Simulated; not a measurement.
# TaN/AlN/RuAl: predicting the conductance of a thicker barrier

How it was computed: unnamed code, plane waves with PAW datasets, PBE. Interfaces are relaxed in a short slab (with D3(BJ) where the barrier is layered), set between ideal electrode layers that go on as semi-infinite leads, and the zero-bias conductance G at 300 K comes from T(E) on a typed mesh. The error is the largest of the program's estimates from energy step, mesh, the leads' potential steps and neutrality; its separate bound for narrow resonances between the energies solved isn't counted and can be far larger. The lower electrode is TaN (rock salt 001), the upper RuAl (B2 001) and the barrier AlN (zinc blende 001), on a net of side 3.118 Å; d is the distance between the electrodes' last planes.

The runs shown:

```
planes in the barrier  d (Å)  G (S/m²)  error (%)  lead step (meV)
                    4   7.05   1.73e13         18                9
                    6   9.25   4.10e12         30                9
```

Q: A further run has 8 planes, d = 11.45 Å. Fit G ∝ exp(−βd) to the rows shown and predict its conductance.

**Worked fit.** Through two points, β = ln(1.73e13 / 4.10e12) / (9.25 − 7.05) = 1.44 / 2.20 = 0.654 Å⁻¹. From the last point shown, G = 4.10e12 × exp(−0.654 × 2.20) = 9.72e11 S/m².

What the calculation gave: The run gave 7.42e11 S/m², with an error estimate of 47 % and a lead step of 9 meV. The prediction is 1.31 times that, too high by 31 %. That lies within the runs' own error estimates, carried through the fit.

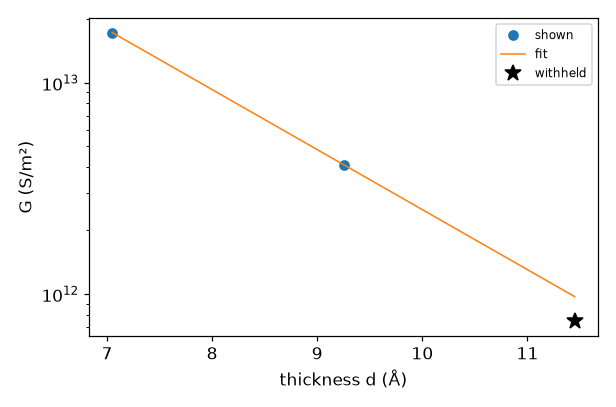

Fit and withheld run.

**Limits.** The interfaces are ideal, one cell wide, strained to a common net and relaxed from one registry with their symmetry kept. PBE's gaps are too small, so true decay constants are likely larger where the Fermi level lies deep in a gap. No spin-orbit coupling, phonons, disorder or image charges enter. The rows shown are chosen by tests on error estimates (under 100 to 120 %), lead steps (under 150 meV, though the program warns over 25), intact interfaces and, for fits, a steady trend in the rows shown; the data set holds 414 series of this kind, and not all pass.

Wall times in the study that this comes from, which may hold more runs than are used here (PBE, cutoff 420 eV), all on 4 threads of Arm Neoverse V2, shared host:

| run | formula | atoms | k-mesh | wall time |
| --- | --- | --- | --- | --- |
| cell relaxation | TaN | 4 | 12×12×7 | 5.5 s |
| cell relaxation | AlRu | 2 | 12×12×11 | 3 s |
| relaxation of atoms | Ta2Al3RuN4 | 20 | 8×8×1 | 1.8 min |
| SCF and transmission | Ta12Al10Ru7N14 | 43 | 10×10×1 | 13 min |
| SCF and transmission | Ta12Al11Ru7N15 | 45 | 10×10×1 | 14 min |
| SCF and transmission | Ta12Al12Ru7N16 | 47 | 10×10×1 | 15 min |

[Logs are printed without paths, hosts, clocks, repeated set-up lines and the standing remarks that a program may print on its own settings, such as how far it seeks lower states.]
